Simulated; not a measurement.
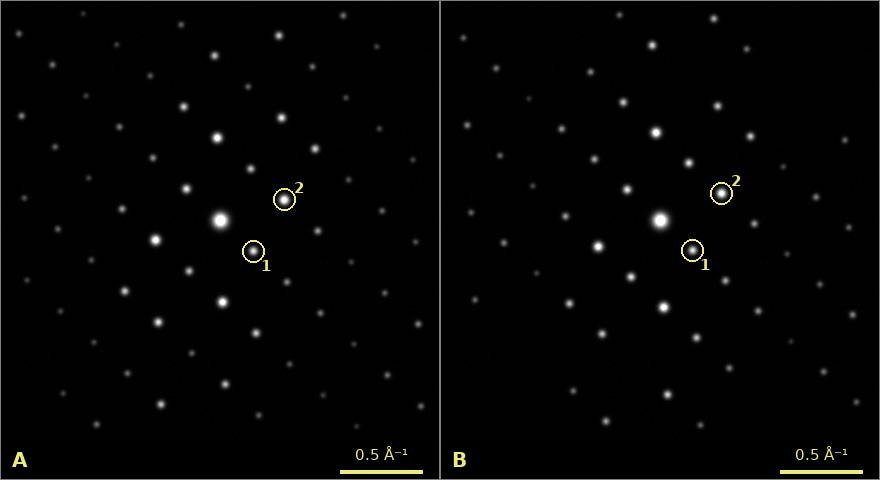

Kinematic electron diffraction patterns (200 kV, B = 0.5 Å², same scale) along [101] of the run's own cell, for the start and the end of one relaxation of Zn2Ge2F with DFT, PAW plane waves, r2scan. k mesh 7×7×7. The start is a generated model structure, and the relaxation ends in the nearest stationary point of its symmetry, not necessarily the ground state. Spot 1 is 0 -1 0 and spot 2 is 1 -1 -1 in both.

Start structure:

```
Ge F Zn
1.0
     0.00000    3.91441    0.00000
     3.91441    0.00000    0.00000
     1.95720    1.95720   -5.04410
Ge F Zn
2 1 2
Direct
  0.38600 0.38600 0.22800
  0.61400 0.61400 0.77200
  0.00000 0.00000 0.00000
  0.75000 0.25000 0.50000
  0.25000 0.75000 0.50000
```

Question: Which pattern belongs to the start structure, and which to the relaxed one?

Answer: B is the start: its cell gives d(1) = 3.649 Å, d(2) = 2.427 Å and an angle of 66.2°. A is the relaxed structure, with d(1) = 3.568 Å (-2.2 %), d(2) = 2.418 Å (-0.3 %) and 60.1°.

Question: Name reflections whose intensity changes strongly on relaxation.

Answer: 2 1 -2 comes into sight; 2 0 -2 goes from 20 to 37 % of the strongest spot; 0 2 0 goes from 12 to 6.2 % of the strongest spot; 1 0 -1 goes from 34 to 19 % of the strongest spot.

Question: What did the relaxation do to the structure and the energy?

Answer: The volume changed by +8.4 % to 16.76 Å³ an atom; with the mean shift removed, the atoms moved by up to 0.14 Å relative to the cell; the space group stayed I4/mmm (No. 139); the free energy fell by 87 meV an atom. Relaxed cell: a = 3.738 Å, b = 3.738 Å, c = 6.554 Å, α = 73.43°, β = 73.43°, γ = 90.00°.

The run behind this (5 atoms in its input) took 5.7 min on 2 threads of Arm Neoverse N1, with a peak memory of 0.65 GiB. Command: `dft run input.yaml --threads 2 --pin off --max-ram 2560MiB --backend cpu --events-out ev --progress --plain --runs-dir out`. The host was shared, so the time is rough. The program was a development build.
